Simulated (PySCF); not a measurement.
Run report: HBr, geometry relaxation

The run: geometry relaxation of HBr, SMILES Br. Method and program: HF/6-31G*, RHF (PySCF 2.14.0).

The geometry comes from this level: GFN2-xTB symmetrised. Figures and captions count atoms from 1; the log counts them from 0 in places.

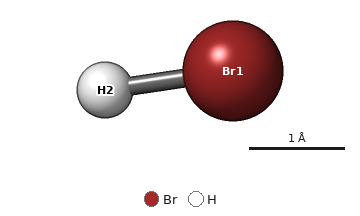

Figure 1. The starting structure (ball-and-stick view, seen at a tilt; atoms are numbered from 1 in the order of the input).

**Results in brief**

```json
{"quantity": "outcome", "value": "converged"}
{"quantity": "total energy", "value": "−2572.680354 hartree"}
{"quantity": "basis functions", "value": "34"}
{"quantity": "HOMO", "value": "−11.80 eV"}
{"quantity": "LUMO", "value": "3.95 eV"}
{"quantity": "zero-point energy", "value": "0.006417 hartree"}
{"quantity": "dipole moment", "value": "1.14 D"}
{"quantity": "wavenumbers, lowest and highest", "value": "2817 cm⁻¹"}
{"quantity": "hardware", "value": "1 thread of Arm Neoverse N1, 24 GiB of memory available, shared host"}
{"quantity": "wall time", "value": "17 s"}
{"quantity": "peak memory", "value": "0.14 GiB"}
```

**The input (job.py)**
```python
from pyscf import gto, scf, symm
from pyscf.hessian import thermo
from pyscf.geomopt.geometric_solver import kernel as optimise

mol = gto.M(
    atom='mol.xyz',
    spin=0,
    basis='6-31g*',
    charge=0,
    max_memory=1860,
    verbose=3,
)

myscf = scf.RHF(mol)
myscf.conv_tol = 1e-10
converged, mol_eq = optimise(myscf, maxsteps=80)
print('converged:', converged)
print(mol_eq.tostring())

myscf.reset(mol_eq)
mol = mol_eq
myscf.kernel()
etot = myscf.e_tot
print('E = %.10f Eh' % etot)
hess = myscf.Hessian().kernel()
modes = thermo.harmonic_analysis(mol, hess)
thermo.dump_normal_mode(mol, modes)
symm.geom.TOLERANCE = 1e-3  # for the symmetry number
th = thermo.thermo(myscf, modes['freq_au'], 298.15, 101325)
thermo.dump_thermo(mol, th)
```

**File mol.xyz**
```
2

Br     0.000000     0.000000    -0.700439
H      0.000000     0.000000     0.700439
```

Launch command:
```bash
OMP_NUM_THREADS=1 python job.py
```

**The program's output**
```
#|     Arguments passed to driver run_optimizer():      |#
customengine              <pyscf.geomopt.geometric_solver.PySCFEngine object>
maxiter                   80
----------------------------------------------------------
Custom engine selected.
Bonds will be generated from interatomic distances less than 1.20 times sum of covalent radii
6 internal coordinates being used (instead of 6 Cartesians)
Internal coordinate system (atoms numbered from 1):
Distance 1-2
Translation-X 1-2
Translation-Y 1-2
Translation-Z 1-2
Rotation-A 1-2
Rotation-B 1-2
Rotation-C 1-2
<class 'geometric.internal.Distance'> : 1
<class 'geometric.internal.TranslationX'> : 1
<class 'geometric.internal.TranslationY'> : 1
<class 'geometric.internal.TranslationZ'> : 1
<class 'geometric.internal.RotationA'> : 1
<class 'geometric.internal.RotationB'> : 1
<class 'geometric.internal.RotationC'> : 1
> ===== Optimization Info: ====
> Job type: Energy minimization
> Maximum number of optimization cycles: 80
> Initial / maximum trust radius (Angstrom): 0.100 / 0.300
> Convergence Criteria:
> Will converge when all 5 criteria are reached:
>  |Delta-E| < 1.00e-06
>  RMS-Grad  < 3.00e-04
>  Max-Grad  < 4.50e-04
>  RMS-Disp  < 1.20e-03
>  Max-Disp  < 1.80e-03
> === End Optimization Info ===

Geometry optimization cycle 1
Cartesian coordinates (Angstrom)
 Atom        New coordinates             dX        dY        dZ
  Br   0.000000   0.000000  -0.700439    0.000000  0.000000  0.000000
   H   0.000000   0.000000   0.700439    0.000000  0.000000  0.000000

WARN: Mole.unit (angstrom) is changed to Bohr

converged SCF energy = -2572.68028459173
--------------- RHF_Scanner gradients ---------------
         x                y                z
0 Br    -0.0000000000     0.0000000000     0.0065483722
1 H     0.0000000000    -0.0000000000    -0.0065483722
----------------------------------------------
cycle 1: E = -2572.68028459  dE = -2572.68  norm(grad) = 0.0092608
Step    0 : Gradient = 6.548e-03/6.548e-03 (rms/max) Energy = -2572.6802845917
Hessian Eigenvalues: 5.00000e-02 5.00000e-02 5.00000e-02 ... 5.00000e-02 5.00000e-02 2.20940e-01

Geometry optimization cycle 2
Cartesian coordinates (Angstrom)
 Atom        New coordinates             dX        dY        dZ
  Br   0.000000  -0.000000  -0.708281    0.000000 -0.000000 -0.007842
   H  -0.000000   0.000000   0.708281   -0.000000  0.000000  0.007842
converged SCF energy = -2572.68034334826
--------------- RHF_Scanner gradients ---------------
         x                y                z
0 Br     0.0000000000    -0.0000000000    -0.0024652052
1 H    -0.0000000000     0.0000000000     0.0024652052
----------------------------------------------
cycle 2: E = -2572.68034335  dE = -5.87565e-05  norm(grad) = 0.00348633
Step    1 : Displace = 7.842e-03/7.842e-03 (rms/max) Trust = 1.000e-01 (=) Grad = 2.465e-03/2.465e-03 (rms/max) E (change) = -2572.6803433483 (-5.876e-05) Quality = 0.605
Hessian Eigenvalues: 5.00000e-02 5.00000e-02 5.00000e-02 ... 5.00000e-02 5.00000e-02 3.04115e-01

Geometry optimization cycle 3
Cartesian coordinates (Angstrom)
 Atom        New coordinates             dX        dY        dZ
  Br   0.000000   0.000000  -0.706136    0.000000  0.000000  0.002145
   H  -0.000000  -0.000000   0.706136   -0.000000 -0.000000 -0.002145
converged SCF energy = -2572.68035365924
--------------- RHF_Scanner gradients ---------------
         x                y                z
0 Br     0.0000000000     0.0000000000    -0.0000701044
1 H    -0.0000000000    -0.0000000000     0.0000701044
----------------------------------------------
cycle 3: E = -2572.68035366  dE = -1.0311e-05  norm(grad) = 9.91425e-05
Step    2 : Displace = 2.145e-03/2.145e-03 (rms/max) Trust = 1.000e-01 (=) Grad = 7.010e-05/7.010e-05 (rms/max) E (change) = -2572.6803536592 (-1.031e-05) Quality = 1.032
Hessian Eigenvalues: 5.00000e-02 5.00000e-02 5.00000e-02 ... 5.00000e-02 5.00000e-02 2.95467e-01

Geometry optimization cycle 4
Cartesian coordinates (Angstrom)
 Atom        New coordinates             dX        dY        dZ
  Br   0.000000   0.000000  -0.706073   -0.000000 -0.000000  0.000063
   H  -0.000000  -0.000000   0.706073    0.000000  0.000000 -0.000063
converged SCF energy = -2572.68035366748
--------------- RHF_Scanner gradients ---------------
         x                y                z
0 Br     0.0000000000     0.0000000000     0.0000008390
1 H    -0.0000000000    -0.0000000000    -0.0000008390
----------------------------------------------
cycle 4: E = -2572.68035367  dE = -8.24321e-09  norm(grad) = 1.18653e-06
```

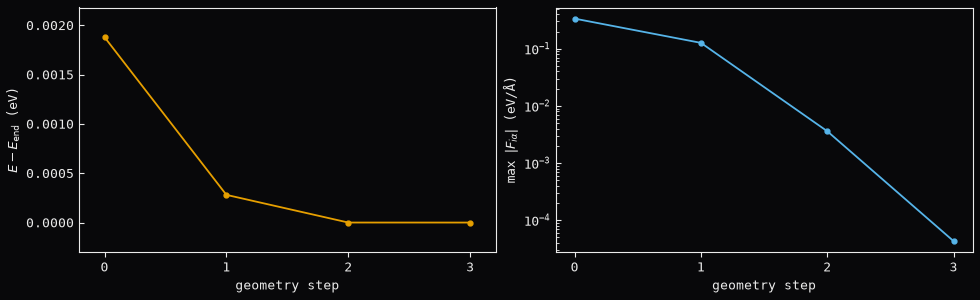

Figure 2. Progress of the relaxation, step by step (steps are counted from 0). After 3 geometry steps the energy has fallen by 0.002 eV. Largest force component: 0.34 eV/Å at the start, under 0.0001 eV/Å at the end. The largest moves after the best rigid fit, 0.006 Å, are those of Br1 and H2. By element the largest moves are Br 0.006 Å, H 0.006 Å. Among the contacts that change: Br1–H2 1.401 → 1.412 Å. (Atoms are counted from 1 in the order of the input.)

```
Step    3 : Displace = 6.278e-05/6.278e-05 (rms/max) Trust = 1.414e-01 (+) Grad = 8.390e-07/8.390e-07 (rms/max) E (change) = -2572.6803536675 (-8.243e-09) Quality = 0.991
Hessian Eigenvalues: 5.00000e-02 5.00000e-02 5.00000e-02 ... 5.00000e-02 5.00000e-02 2.95467e-01
Converged! =D

converged: True
Br          0.00000000        0.00000000       -0.70607348
H          -0.00000000       -0.00000000        0.70607348
converged SCF energy = -2572.68035366748
E = -2572.6803536675 Eh
Mode                                 0
Irrep
Freq [cm^-1]                     2816.5970
Reduced mass [au]                   1.0206
Force const [Dyne/A]                4.7702
Char temp [K]                    4052.4560
Normal mode                   x     y     z
       0  Br                -0.00 -0.00  0.01
       1   H                 0.00  0.00 -0.99
temperature 298.1500 [K]
pressure 101325.00 [Pa]
Rotational constants [GHz] inf 254.58997 254.58997
Symmetry number 1
Zero-point energy (ZPE) 0.00642 [Eh]   16846.991 [J/mol]
                           tot       elec      trans        rot        vib
Entropy [J/mol/K]       198.415      0.000    163.538     34.876      0.000
Cv [J/mol/K]             20.788      0.000     12.472      8.314      0.002
Cp [J/mol/K]             29.103      0.000     20.786      8.314      0.002
Internal energy [J/mol]                      3718.434   2478.956  16847.033
Internal energy [Eh]   -2572.67158  -2572.68035
Enthalpy [J/mol]                             6197.391   2478.956  16847.033
Enthalpy [Eh]          -2572.67063
Gibbs free energy [J/mol]                  -42561.605  -7919.408  16846.988
Gibbs free energy [Eh] -2572.69316
```

**Trajectory as extended XYZ (Å, eV, eV/Å), 4 frames, from step=0 to step=3**
```
2
Properties=species:S:1:pos:R:3:forces:R:3 step=0 energy=-70006.19691
Br    0.0000    0.0000   -0.7004    0.0000   0.0000  -0.3367
H     0.0000    0.0000    0.7004    0.0000   0.0000   0.3367
2
Properties=species:S:1:pos:R:3:forces:R:3 step=1 energy=-70006.19851
Br    0.0000    0.0000   -0.7083    0.0000   0.0000   0.1268
H     0.0000    0.0000    0.7083    0.0000   0.0000  -0.1268
2
Properties=species:S:1:pos:R:3:forces:R:3 step=2 energy=-70006.19879
Br    0.0000    0.0000   -0.7061    0.0000   0.0000   0.0036
H     0.0000    0.0000    0.7061    0.0000   0.0000  -0.0036
2
Properties=species:S:1:pos:R:3:forces:R:3 step=3 energy=-70006.19879
Br    0.0000    0.0000   -0.7061    0.0000   0.0000   0.0000
H     0.0000    0.0000    0.7061    0.0000   0.0000   0.0000
```

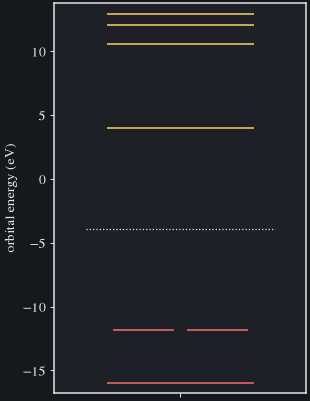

Figure 3. Orbital energies near the frontier; the dotted line parts filled from empty levels, and levels within 0.02 eV of each other stand side by side. Highest filled −11.80 eV, lowest empty 3.95 eV, 15.75 eV apart.
